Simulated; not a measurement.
# Zn2GaO2: what a guessed cell relaxes into

Aim: relax a trial structure of Zn2GaO2 and see where it ends.

Program: an electronic-structure code. Level of theory: DFT PBE, scalar-relativistic, plane waves, PAW. These are calculated values, not measurements.

## 1. The starting structure

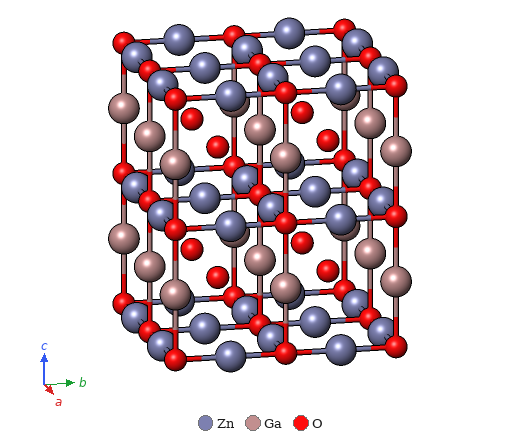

Start, viewed slightly off an axis; zinc blue, gallium pink, oxygen red. 2×2×2 cells are drawn. Atoms on the faces are drawn again on the opposite ones.

As a file:

```cif
data_structure
_symmetry_space_group_name_H-M 'P 1'
_symmetry_Int_Tables_number 1
_cell_length_a 3.8397
_cell_length_b 3.8397
_cell_length_c 4.5669
_cell_angle_alpha 90.000
_cell_angle_beta 90.000
_cell_angle_gamma 90.000
_cell_volume 67.33
loop_
_atom_site_label
_atom_site_type_symbol
_atom_site_fract_x
_atom_site_fract_y
_atom_site_fract_z
_atom_site_occupancy
Zn1 Zn 0.00000 0.50000 0.00000 1
Zn2 Zn 0.50000 0.00000 0.00000 1
Ga1 Ga 0.00000 0.00000 0.50000 1
O1 O 0.50000 0.50000 0.50000 1
O2 O 0.00000 0.00000 0.00000 1
```

The cell is invented: random cell by space group and Wyckoff sites (P4/mmm, No. 123). Lengths come from tabulated atomic sizes and are only a guess.

## 2. The guess as it stands, on a coarse mesh

The input, input.yaml:

```yaml
crystal:
  lattice:
    - [3.83965475, 0.0, 0.0]
    - [0.0, 3.83965475, 0.0]
    - [0.0, 0.0, 4.56692841]
  atoms:
    - { symbol: Zn, position: [0.0, 0.5, 0.0] }
    - { symbol: Zn, position: [0.5, 0.0, 0.0] }
    - { symbol: Ga, position: [0.0, 0.0, 0.5] }
    - { symbol: O, position: [0.5, 0.5, 0.5] }
    - { symbol: O, position: [0.0, 0.0, 0.0] }
basis:
  ecutwfc: 420
kpoints:
  mp_grid: { grid: [4, 4, 4] }
hamiltonian:
  xc: pbe
scf:
  occupations: { method: gaussian, width: 0.1 }
  lower_state_search: "off"
output:
  forces: true
  stress: true
  eigenvalues: true
```

On the command line:

```
$ dft run input.yaml --threads 1 --pin off --max-ram 2560MiB --backend cpu --events-out ev --progress --plain --runs-dir out
```

Standard output, cut to the lines that bear on the results:

```text
[...]
SCF converged after 9 iterations
Free energy (F): -11550.979424 eV
[...]
E sigma→0 (E₀):  -11550.972564 eV
Entropy (-TS):   -0.013719 eV (-2.744 meV/atom)
Fermi energy:    9.389028 eV
[...]
--- Forces (eV/Å), atoms counted from 1 ---
  atom   1  Zn    -0.00000000     0.00000000     0.00000000
  atom   2  Zn     0.00000000    -0.00000000    -0.00000000
  atom   3  Ga     0.00000000     0.00000000     0.00000000
  atom   4  O      0.00000000    -0.00000000    -0.00000000
  atom   5  O     -0.00000000     0.00000000     0.00000000
[...]
--- Stress (GPa, compression-positive) ---
       11.091954      -0.000000      -0.000000
       -0.000000      11.091954      -0.000000
       -0.000000      -0.000000      11.918119
  P = ⅓ Tr σ = 11.3673 GPa (113.673 kbar)
--- Band table (eV; the first three rows and the last of 18) ---
[...]
```

It took 3 s on 1 thread of Arm Neoverse V1, shared host; peak memory 0.34 GiB.

From the probe: pressure 11.4 GPa, largest force 0.00 eV/Å, gap on this mesh none (metal). A cheap, loose relaxation comes first.

## 3. Spin check on a coarse mesh

input.yaml, as its differences from that of step 2:

```diff
@@ -9,4 +9,4 @@
     - { symbol: Ga, position: [0.0, 0.0, 0.5] }
-    - { symbol: O, position: [0.5, 0.5, 0.5] }
-    - { symbol: O, position: [0.0, 0.0, 0.0] }
+    - { symbol: O, position: [0.5, 0.5, 0.5], spin: 1.0 }
+    - { symbol: O, position: [0.0, 0.0, 0.0], spin: 1.0 }
 basis:
@@ -24 +24,4 @@
   eigenvalues: true
+  populations: true
+magnetization:
+  spin_polarized: true
```

On the command line:

```
$ dft run input.yaml --threads 1 --pin off --max-ram 2560MiB --backend cpu --events-out ev --progress --plain --runs-dir out
```

Standard output, cut to the lines that bear on the results:

```text
[...]
SCF converged after 21 iterations
Magnetization: -0.0000 μB (24.5000 up, 24.5000 down)
Absolute magnetization: 0.0000 μB (∫|ρ↑−ρ↓|, with the PAW one-centre terms)
Spin contamination: 0.0000 ħ² per cell (⟨S²⟩ above its minimum at these occupations)
[...]
       -0.000000      11.091909      -0.000000
       -0.000000      -0.000000      11.918161
  P = ⅓ Tr σ = 11.3673 GPa (113.673 kbar)
--- Band table (eV; the first three rows and the last of 36) ---
[...]
--- Löwdin populations: 5 sites ---
  site symbol       q [e]    m [muB]
     0     Zn     10.7447    -0.0000
     1     Zn     10.7447    -0.0000
     2     Ga     13.2229    -0.0000
     3      O      6.7982    -0.0000
     4      O      7.0268    -0.0000
  spilling = 0.009446 (of n_electrons = 49.000000)
```

Run time: 12 s. Hardware: 1 thread of Arm Neoverse V1, shared host; peak memory 0.37 GiB.

Site by site:

| atom | Löwdin electrons |
| --- | --- |
| Zn1 | 10.74 |
| Zn2 | 10.74 |
| Ga3 | 13.22 |
| O4 | 6.80 |
| O5 | 7.03 |

The Löwdin counts miss 0.46 of the 49 electrons, which the atomic orbitals do not span, so they are no charges.

The same cell is solved with trial moments on O. The largest site moment that stays is 0.00 μB and the cell's total 0.00 μB. The workflow keeps spin only above 0.25 μB on a site, so the next run goes without spin.

[end of part 1 of 3]
